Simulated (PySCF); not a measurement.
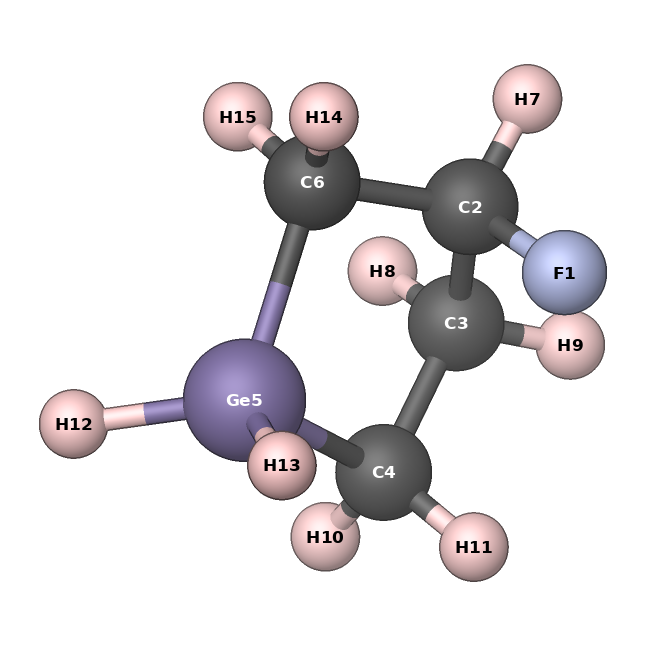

The computed structure is the end point of a GFN2-xTB optimisation. No frequency run is at hand to confirm it as a minimum. Properties computed with B3LYP/pcJ-1 (pcSseg-1 on Ge) indirect spin-spin coupling, non-relativistic, gas phase (PySCF 2.14.0). Isotopes: 13C, 19F, 1H.

Give the spin–spin coupling constants of these pairs, with the number of bonds between them: F1/C2, F1/C6, F1/C3, F1/H7, F1/C4, F1/H9, F1/H8, F1/H15, F1/H14.

| pair | bonds apart | J (Hz) |
| --- | --- | --- |
| F1, C2 | 1 | −211.7 |
| F1, C6 | 2 | 27.9 |
| F1, C3 | 2 | 18.6 |
| F1, H7 | 2 | 59.4 |
| F1, C4 | 3 | 5.6 |
| F1, H9 | 3 | 8.4 |
| F1, H8 | 3 | 40.3 |
| F1, H15 | 3 | 52.5 |
| F1, H14 | 3 | 10.9 |

Density functionals are unreliable for couplings to fluorine, so those rows may be far off.

The geometry is semi-empirical. Around Ge such bond lengths and angles can be off by a tenth of an ångström or more and by several degrees, and values that hang on the shape move with them.

Time and hardware: the PySCF run behind this (15 atoms in its input) needed 2.3 min (wall time) on one thread of Arm Neoverse N1, with a peak memory of 1.1 GiB. The host was shared with other jobs.
